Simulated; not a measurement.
**Molecular dynamics of ZrNH3ClOF (part 1 of 3)**

System: ZrNH3ClOF.
Method: RKS B3LYP/def2-SVP.

It belongs to a series of runs on one base structure; here: dynamics from the last frame of an earlier run. Figures and captions count atoms from 1; the log counts them from 0 in places.

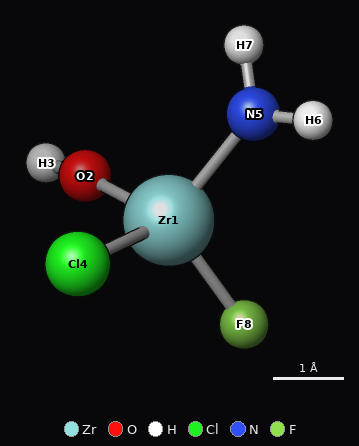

Figure 1. The input geometry (ball-and-stick view, seen at a tilt; atoms are numbered from 1 in the order of the input). Sticks mark near contacts. Bond lengths as drawn: Cl–Zr 2.40 Å, F–Zr 1.92 Å, H–N 1.02 Å, H–O 0.95 Å, N–Zr 2.03 Å and O–Zr 1.91 Å.

### Key numbers

- outcome: finished
- mean temperature over the second half: 135 K
- trajectory: 150 steps, 75 fs
- ensemble: nve
- temperature in the input: 300.0 K
- time step: 0.5 fs
- potential energy (last step): −20105.3669 eV
- mean-field energy (last step): −20105.3669 eV
- largest force (length of the vector) (last step): 0.618 eV/Å
- hardware: 2 threads of Intel Xeon (Sapphire Rapids), 32 GiB of memory available, shared host
- wall time: 5.8 min (CPU time 11 min)
- peak memory: 0.26 GiB

### Notes

So short a trajectory is not equilibrated.

### Input
```yaml
crystal:
  periodic: [false, false, false]
  atoms:
    - { symbol: Zr, position_ang: [-0.156477, -0.023162, -0.045289] }
    - { symbol: O, position_ang: [-0.174181, 0.05212, 1.860522] }
    - { symbol: H, position_ang: [-0.236218, -0.058103, 2.803794] }
    - { symbol: Cl, position_ang: [2.141664, -0.078861, -0.738337] }
    - { symbol: "N", position_ang: [-0.992716, 1.685348, -0.760884] }
    - { symbol: H, position_ang: [-1.290251, 1.843627, -1.72329] }
    - { symbol: H, position_ang: [-1.160316, 2.554236, -0.24719] }
    - { symbol: F, position_ang: [-1.068764, -1.528947, -0.821357] }
basis:
  gaussian: { orbitals: def2-SVP }
hamiltonian:
  xc: b3lyp
md:
  timestep: 0.5
  n_steps: 150
  ensemble: nve
  temperature: 300.0
  initial_velocities: maxwell_boltzmann
  seed: 839204
```

Launch command:
```bash
dft run input.yaml --threads 2 --pin off --max-ram 3072MiB --backend cpu --events-out ev --progress --plain --runs-dir out
```

### Log
```
Engine: dft, x86_64-unknown-linux-gnu
Functional definition: B3LYP
  parameter a0 = 0.2
  parameter ax = 0.72
  parameter ac = 0.81
  exchange = (1 - a0 - ax)*slater_x + ax*b88_x + a0*exact_x
  correlation = (1 - ac)*vwn_rpa_c + ac*lyp_c
1125 factors; integrals over basis functions are off by at most 4.0e-4 eV
mean field evaluation 1: about -20091.0184 eV, gradient 8.8e1 eV
mean field evaluation 2: about -20003.7741 eV, gradient 2.2e2 eV
mean field evaluation 4: about -20105.1392 eV, gradient 1.2e1 eV
mean field evaluation 8: about -20105.4689 eV, gradient 3.3e-1 eV
mean field evaluation 16: about -20105.4692 eV, gradient 8.8e-6 eV
mean field -20105.46918036 eV, -738.8623644019 hartree, gradient 8.9e-6 eV, S^2 0.000000; 0 other end points of the search recorded, 0 dependent functions left out
the calculation of the forces begins
reference -20105.46951689 eV, -738.8623767691 hartree; 28, 28 occupied and 78, 78 virtual orbitals, 1125 factors
md step     0: t =     0.00 fs  T =   300.0 K  F+E_penalty+E_count = -20105.46918036 eV  E_kin = 0.232668 eV  conserved = -20105.23651237 eV  (29 SCF iters)
these checks for a lower state are left out or cut short: starts, cluster_reference, orbital_swaps, neighbouring_geometries, increment
1125 factors; integrals over basis functions are off by at most 4.2e-4 eV
mean field -20105.46150033 eV, -738.8620821658 hartree, gradient 8.4e-6 eV, S^2 0.000000; 0 other end points of the search recorded, 0 dependent functions left out
the calculation of the forces begins
reference -20105.46183693 eV, -738.8620945358 hartree; 28, 28 occupied and 78, 78 virtual orbitals, 1125 factors
md step     1: t =     0.50 fs  T =   290.4 K  F+E_penalty+E_count = -20105.46150033 eV  E_kin = 0.225185 eV  conserved = -20105.23631550 eV  (34 SCF iters)
[... from here on the SCF iterations and repeated set-up lines of each step are left out, up to the last step ...]
md step     2: t =     1.00 fs  T =   276.0 K  F+E_penalty+E_count = -20105.45012889 eV  E_kin = 0.214074 eV  conserved = -20105.23605523 eV  (34 SCF iters)
md step     3: t =     1.50 fs  T =   262.0 K  F+E_penalty+E_count = -20105.43908398 eV  E_kin = 0.203211 eV  conserved = -20105.23587314 eV  (26 SCF iters)
md step     4: t =     2.00 fs  T =   251.9 K  F+E_penalty+E_count = -20105.43119551 eV  E_kin = 0.195344 eV  conserved = -20105.23585174 eV  (26 SCF iters)
md step     5: t =     2.50 fs  T =   246.1 K  F+E_penalty+E_count = -20105.42685062 eV  E_kin = 0.190887 eV  conserved = -20105.23596348 eV  (26 SCF iters)
md step     6: t =     3.00 fs  T =   242.8 K  F+E_penalty+E_count = -20105.42437675 eV  E_kin = 0.188268 eV  conserved = -20105.23610831 eV  (26 SCF iters)
md step     7: t =     3.50 fs  T =   239.0 K  F+E_penalty+E_count = -20105.42153473 eV  E_kin = 0.185341 eV  conserved = -20105.23619414 eV  (26 SCF iters)
md step     8: t =     4.00 fs  T =   233.1 K  F+E_penalty+E_count = -20105.41694634 eV  E_kin = 0.180761 eV  conserved = -20105.23618569 eV  (26 SCF iters)
md step     9: t =     4.50 fs  T =   225.1 K  F+E_penalty+E_count = -20105.41069335 eV  E_kin = 0.174593 eV  conserved = -20105.23610005 eV  (26 SCF iters)
md step    10: t =     5.00 fs  T =   216.8 K  F+E_penalty+E_count = -20105.40409715 eV  E_kin = 0.168119 eV  conserved = -20105.23597861 eV  (25 SCF iters)
md step    11: t =     5.50 fs  T =   210.4 K  F+E_penalty+E_count = -20105.39907486 eV  E_kin = 0.163208 eV  conserved = -20105.23586656 eV  (26 SCF iters)
md step    12: t =     6.00 fs  T =   208.4 K  F+E_penalty+E_count = -20105.39740224 eV  E_kin = 0.161597 eV  conserved = -20105.23580528 eV  (26 SCF iters)
md step    13: t =     6.50 fs  T =   211.7 K  F+E_penalty+E_count = -20105.40003753 eV  E_kin = 0.164211 eV  conserved = -20105.23582625 eV  (26 SCF iters)
md step    14: t =     7.00 fs  T =   220.1 K  F+E_penalty+E_count = -20105.40663255 eV  E_kin = 0.170696 eV  conserved = -20105.23593659 eV  (25 SCF iters)
md step    15: t =     7.50 fs  T =   231.3 K  F+E_penalty+E_count = -20105.41545623 eV  E_kin = 0.179354 eV  conserved = -20105.23610248 eV  (26 SCF iters)
md step    16: t =     8.00 fs  T =   242.0 K  F+E_penalty+E_count = -20105.42395378 eV  E_kin = 0.187702 eV  conserved = -20105.23625170 eV  (34 SCF iters)
md step    17: t =     8.50 fs  T =   249.6 K  F+E_penalty+E_count = -20105.42986198 eV  E_kin = 0.193551 eV  conserved = -20105.23631074 eV  (34 SCF iters)
md step    18: t =     9.00 fs  T =   252.8 K  F+E_penalty+E_count = -20105.43230036 eV  E_kin = 0.196040 eV  conserved = -20105.23626023 eV  (33 SCF iters)
md step    19: t =     9.50 fs  T =   252.6 K  F+E_penalty+E_count = -20105.43203133 eV  E_kin = 0.195873 eV  conserved = -20105.23615838 eV  (34 SCF iters)
md step    20: t =    10.00 fs  T =   250.8 K  F+E_penalty+E_count = -20105.43057970 eV  E_kin = 0.194483 eV  conserved = -20105.23609658 eV  (29 SCF iters)
md step    21: t =    10.50 fs  T =   248.5 K  F+E_penalty+E_count = -20105.42888133 eV  E_kin = 0.192762 eV  conserved = -20105.23611967 eV  (26 SCF iters)
md step    22: t =    11.00 fs  T =   245.5 K  F+E_penalty+E_count = -20105.42661390 eV  E_kin = 0.190423 eV  conserved = -20105.23619126 eV  (27 SCF iters)
md step    23: t =    11.50 fs  T =   240.4 K  F+E_penalty+E_count = -20105.42271411 eV  E_kin = 0.186477 eV  conserved = -20105.23623676 eV  (35 SCF iters)
md step    24: t =    12.00 fs  T =   232.4 K  F+E_penalty+E_count = -20105.41647660 eV  E_kin = 0.180265 eV  conserved = -20105.23621130 eV  (35 SCF iters)
md step    25: t =    12.50 fs  T =   221.9 K  F+E_penalty+E_count = -20105.40824610 eV  E_kin = 0.172119 eV  conserved = -20105.23612724 eV  (26 SCF iters)
md step    26: t =    13.00 fs  T =   210.5 K  F+E_penalty+E_count = -20105.39926615 eV  E_kin = 0.163234 eV  conserved = -20105.23603250 eV  (25 SCF iters)
md step    27: t =    13.50 fs  T =   199.9 K  F+E_penalty+E_count = -20105.39097219 eV  E_kin = 0.154999 eV  conserved = -20105.23597300 eV  (26 SCF iters)
md step    28: t =    14.00 fs  T =   191.2 K  F+E_penalty+E_count = -20105.38428669 eV  E_kin = 0.148318 eV  conserved = -20105.23596840 eV  (27 SCF iters)
md step    29: t =    14.50 fs  T =   184.8 K  F+E_penalty+E_count = -20105.37930154 eV  E_kin = 0.143293 eV  conserved = -20105.23600827 eV  (27 SCF iters)
md step    30: t =    15.00 fs  T =   179.7 K  F+E_penalty+E_count = -20105.37542527 eV  E_kin = 0.139363 eV  conserved = -20105.23606254 eV  (27 SCF iters)
md step    31: t =    15.50 fs  T =   175.0 K  F+E_penalty+E_count = -20105.37184771 eV  E_kin = 0.135752 eV  conserved = -20105.23609613 eV  (27 SCF iters)
md step    32: t =    16.00 fs  T =   170.2 K  F+E_penalty+E_count = -20105.36809322 eV  E_kin = 0.132011 eV  conserved = -20105.23608178 eV  (27 SCF iters)
md step    33: t =    16.50 fs  T =   165.6 K  F+E_penalty+E_count = -20105.36444895 eV  E_kin = 0.128438 eV  conserved = -20105.23601083 eV  (26 SCF iters)
md step    34: t =    17.00 fs  T =   162.7 K  F+E_penalty+E_count = -20105.36208385 eV  E_kin = 0.126180 eV  conserved = -20105.23590420 eV  (26 SCF iters)
md step    35: t =    17.50 fs  T =   163.6 K  F+E_penalty+E_count = -20105.36268995 eV  E_kin = 0.126873 eV  conserved = -20105.23581720 eV  (25 SCF iters)
md step    36: t =    18.00 fs  T =   169.9 K  F+E_penalty+E_count = -20105.36760265 eV  E_kin = 0.131782 eV  conserved = -20105.23582016 eV  (25 SCF iters)
md step    37: t =    18.50 fs  T =   181.5 K  F+E_penalty+E_count = -20105.37673419 eV  E_kin = 0.140786 eV  conserved = -20105.23594826 eV  (26 SCF iters)
md step    38: t =    19.00 fs  T =   195.9 K  F+E_penalty+E_count = -20105.38807343 eV  E_kin = 0.151915 eV  conserved = -20105.23615834 eV  (26 SCF iters)
md step    39: t =    19.50 fs  T =   208.9 K  F+E_penalty+E_count = -20105.39836274 eV  E_kin = 0.162018 eV  conserved = -20105.23634495 eV  (35 SCF iters)
md step    40: t =    20.00 fs  T =   217.0 K  F+E_penalty+E_count = -20105.40469665 eV  E_kin = 0.168285 eV  conserved = -20105.23641172 eV  (35 SCF iters)
md step    41: t =    20.50 fs  T =   218.8 K  F+E_penalty+E_count = -20105.40599284 eV  E_kin = 0.169659 eV  conserved = -20105.23633388 eV  (30 SCF iters)
md step    42: t =    21.00 fs  T =   215.6 K  F+E_penalty+E_count = -20105.40339817 eV  E_kin = 0.167234 eV  conserved = -20105.23616415 eV  (35 SCF iters)
md step    43: t =    21.50 fs  T =   210.8 K  F+E_penalty+E_count = -20105.39950865 eV  E_kin = 0.163516 eV  conserved = -20105.23599256 eV  (26 SCF iters)
md step    44: t =    22.00 fs  T =   207.7 K  F+E_penalty+E_count = -20105.39698030 eV  E_kin = 0.161080 eV  conserved = -20105.23590007 eV  (26 SCF iters)
md step    45: t =    22.50 fs  T =   208.0 K  F+E_penalty+E_count = -20105.39725368 eV  E_kin = 0.161325 eV  conserved = -20105.23592823 eV  (26 SCF iters)
md step    46: t =    23.00 fs  T =   211.2 K  F+E_penalty+E_count = -20105.39988569 eV  E_kin = 0.163817 eV  conserved = -20105.23606882 eV  (27 SCF iters)
md step    47: t =    23.50 fs  T =   214.6 K  F+E_penalty+E_count = -20105.40267786 eV  E_kin = 0.166411 eV  conserved = -20105.23626677 eV  (27 SCF iters)
md step    48: t =    24.00 fs  T =   214.2 K  F+E_penalty+E_count = -20105.40255808 eV  E_kin = 0.166124 eV  conserved = -20105.23643438 eV  (33 SCF iters)
md step    49: t =    24.50 fs  T =   206.9 K  F+E_penalty+E_count = -20105.39697291 eV  E_kin = 0.160494 eV  conserved = -20105.23647925 eV  (34 SCF iters)
md step    50: t =    25.00 fs  T =   192.1 K  F+E_penalty+E_count = -20105.38532215 eV  E_kin = 0.148975 eV  conserved = -20105.23634746 eV  (34 SCF iters)
md step    51: t =    25.50 fs  T =   172.4 K  F+E_penalty+E_count = -20105.36975387 eV  E_kin = 0.133686 eV  conserved = -20105.23606753 eV  (34 SCF iters)
md step    52: t =    26.00 fs  T =   153.3 K  F+E_penalty+E_count = -20105.35466468 eV  E_kin = 0.118903 eV  conserved = -20105.23576184 eV  (26 SCF iters)
md step    53: t =    26.50 fs  T =   140.8 K  F+E_penalty+E_count = -20105.34478878 eV  E_kin = 0.109197 eV  conserved = -20105.23559155 eV  (25 SCF iters)
md step    54: t =    27.00 fs  T =   138.1 K  F+E_penalty+E_count = -20105.34274818 eV  E_kin = 0.107096 eV  conserved = -20105.23565215 eV  (26 SCF iters)
md step    55: t =    27.50 fs  T =   144.1 K  F+E_penalty+E_count = -20105.34762144 eV  E_kin = 0.111721 eV  conserved = -20105.23590080 eV  (25 SCF iters)
md step    56: t =    28.00 fs  T =   154.0 K  F+E_penalty+E_count = -20105.35558667 eV  E_kin = 0.119400 eV  conserved = -20105.23618658 eV  (25 SCF iters)
md step    57: t =    28.50 fs  T =   162.3 K  F+E_penalty+E_count = -20105.36219732 eV  E_kin = 0.125841 eV  conserved = -20105.23635668 eV  (35 SCF iters)
md step    58: t =    29.00 fs  T =   165.5 K  F+E_penalty+E_count = -20105.36472799 eV  E_kin = 0.128383 eV  conserved = -20105.23634547 eV  (35 SCF iters)
md step    59: t =    29.50 fs  T =   163.8 K  F+E_penalty+E_count = -20105.36323837 eV  E_kin = 0.127050 eV  conserved = -20105.23618886 eV  (35 SCF iters)
md step    60: t =    30.00 fs  T =   160.0 K  F+E_penalty+E_count = -20105.36007742 eV  E_kin = 0.124095 eV  conserved = -20105.23598209 eV  (25 SCF iters)
md step    61: t =    30.50 fs  T =   158.1 K  F+E_penalty+E_count = -20105.35842793 eV  E_kin = 0.122602 eV  conserved = -20105.23582611 eV  (26 SCF iters)
md step    62: t =    31.00 fs  T =   161.1 K  F+E_penalty+E_count = -20105.36071519 eV  E_kin = 0.124925 eV  conserved = -20105.23579039 eV  (30 SCF iters)
md step    63: t =    31.50 fs  T =   169.7 K  F+E_penalty+E_count = -20105.36748921 eV  E_kin = 0.131594 eV  conserved = -20105.23589562 eV  (24 SCF iters)
md step    64: t =    32.00 fs  T =   181.8 K  F+E_penalty+E_count = -20105.37708882 eV  E_kin = 0.140980 eV  conserved = -20105.23610910 eV  (26 SCF iters)
md step    65: t =    32.50 fs  T =   193.2 K  F+E_penalty+E_count = -20105.38616842 eV  E_kin = 0.149817 eV  conserved = -20105.23635117 eV  (33 SCF iters)
md step    66: t =    33.00 fs  T =   199.1 K  F+E_penalty+E_count = -20105.39096856 eV  E_kin = 0.154451 eV  conserved = -20105.23651727 eV  (34 SCF iters)
md step    67: t =    33.50 fs  T =   196.5 K  F+E_penalty+E_count = -20105.38895122 eV  E_kin = 0.152430 eV  conserved = -20105.23652075 eV  (34 SCF iters)
md step    68: t =    34.00 fs  T =   185.4 K  F+E_penalty+E_count = -20105.38011434 eV  E_kin = 0.143768 eV  conserved = -20105.23634587 eV  (34 SCF iters)
md step    69: t =    34.50 fs  T =   169.1 K  F+E_penalty+E_count = -20105.36718619 eV  E_kin = 0.131111 eV  conserved = -20105.23607536 eV  (34 SCF iters)
md step    70: t =    35.00 fs  T =   152.8 K  F+E_penalty+E_count = -20105.35433021 eV  E_kin = 0.118477 eV  conserved = -20105.23585296 eV  (26 SCF iters)
md step    71: t =    35.50 fs  T =   140.8 K  F+E_penalty+E_count = -20105.34496068 eV  E_kin = 0.109170 eV  conserved = -20105.23579064 eV  (25 SCF iters)
md step    72: t =    36.00 fs  T =   134.3 K  F+E_penalty+E_count = -20105.34005159 eV  E_kin = 0.104158 eV  conserved = -20105.23589383 eV  (26 SCF iters)
md step    73: t =    36.50 fs  T =   131.5 K  F+E_penalty+E_count = -20105.33803689 eV  E_kin = 0.101967 eV  conserved = -20105.23606996 eV  (27 SCF iters)
md step    74: t =    37.00 fs  T =   128.9 K  F+E_penalty+E_count = -20105.33619339 eV  E_kin = 0.099991 eV  conserved = -20105.23620268 eV  (27 SCF iters)
md step    75: t =    37.50 fs  T =   124.0 K  F+E_penalty+E_count = -20105.33242156 eV  E_kin = 0.096200 eV  conserved = -20105.23622193 eV  (26 SCF iters)
md step    76: t =    38.00 fs  T =   116.3 K  F+E_penalty+E_count = -20105.32635749 eV  E_kin = 0.090231 eV  conserved = -20105.23612699 eV  (27 SCF iters)
md step    77: t =    38.50 fs  T =   107.6 K  F+E_penalty+E_count = -20105.31942260 eV  E_kin = 0.083453 eV  conserved = -20105.23596957 eV  (26 SCF iters)
md step    78: t =    39.00 fs  T =   100.9 K  F+E_penalty+E_count = -20105.31403825 eV  E_kin = 0.078216 eV  conserved = -20105.23582198 eV  (26 SCF iters)
md step    79: t =    39.50 fs  T =    99.0 K  F+E_penalty+E_count = -20105.31249451 eV  E_kin = 0.076747 eV  conserved = -20105.23574750 eV  (26 SCF iters)
md step    80: t =    40.00 fs  T =   103.4 K  F+E_penalty+E_count = -20105.31595027 eV  E_kin = 0.080171 eV  conserved = -20105.23577894 eV  (26 SCF iters)
md step    81: t =    40.50 fs  T =   113.5 K  F+E_penalty+E_count = -20105.32391775 eV  E_kin = 0.088011 eV  conserved = -20105.23590661 eV  (26 SCF iters)
md step    82: t =    41.00 fs  T =   126.8 K  F+E_penalty+E_count = -20105.33442343 eV  E_kin = 0.098345 eV  conserved = -20105.23607856 eV  (26 SCF iters)
md step    83: t =    41.50 fs  T =   140.0 K  F+E_penalty+E_count = -20105.34482846 eV  E_kin = 0.108610 eV  conserved = -20105.23621839 eV  (26 SCF iters)
md step    84: t =    42.00 fs  T =   150.5 K  F+E_penalty+E_count = -20105.35300748 eV  E_kin = 0.116745 eV  conserved = -20105.23626285 eV  (30 SCF iters)
md step    85: t =    42.50 fs  T =   157.4 K  F+E_penalty+E_count = -20105.35829576 eV  E_kin = 0.122091 eV  conserved = -20105.23620454 eV  (34 SCF iters)
md step    86: t =    43.00 fs  T =   161.8 K  F+E_penalty+E_count = -20105.36157387 eV  E_kin = 0.125469 eV  conserved = -20105.23610486 eV  (28 SCF iters)
```
